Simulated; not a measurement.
# Ni/BeS/Ni, plane by plane

A film of BeS between Ni on both sides, with empty space beyond the electrodes. The atoms were relaxed with PBE.

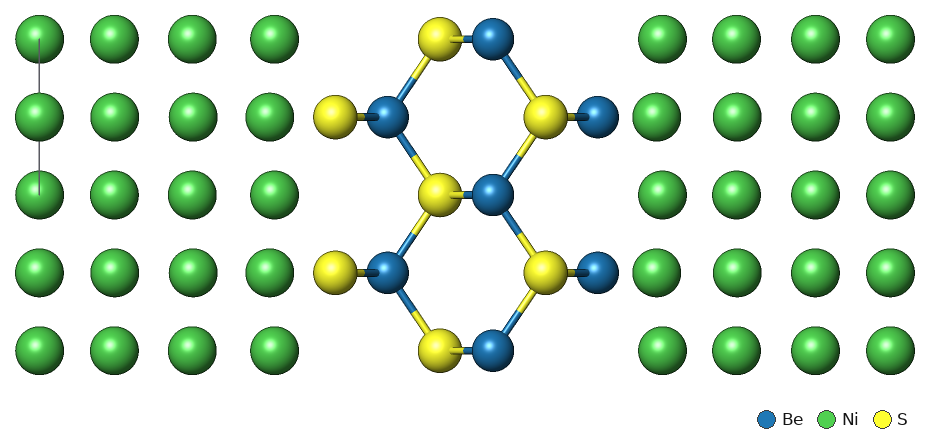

BeS has the zinc-blende structure here. Left to right the picture shows four planes of Ni, six planes that each hold Be or S, and four planes of Ni. From its first to its last plane the BeS film measures 5.93 Å. Next to it the electrodes' nearest planes stand 1.43 Å away on the left and 1.40 Å on the right. To share one net in the plane, the materials are stretched (+) or compressed (−) along the interface: BeS by +2.0 %.

```
plane  atoms  distance to the next (Å)
    1   2 Ni                      1.70
    2   2 Ni                      1.77
    3   2 Ni                      1.80
    4   2 Ni                      1.43
    5    1 S                      1.18
    6   1 Be                      1.18
    7    1 S                      1.20
    8   1 Be                      1.19
    9    1 S                      1.18
   10   1 Be                      1.40
   11   2 Ni                      1.75
   12   2 Ni                      1.78
   13   2 Ni                      1.70
   14   2 Ni
```

Measured cost: 22 s on 1 × NVIDIA GB200 with 8 threads of Arm Neoverse V2, shared host (relaxation of atoms, PBE, spin-polarised, Be3Ni16S3, 22 atoms, k-mesh 6×6×1, cutoff 420 eV).
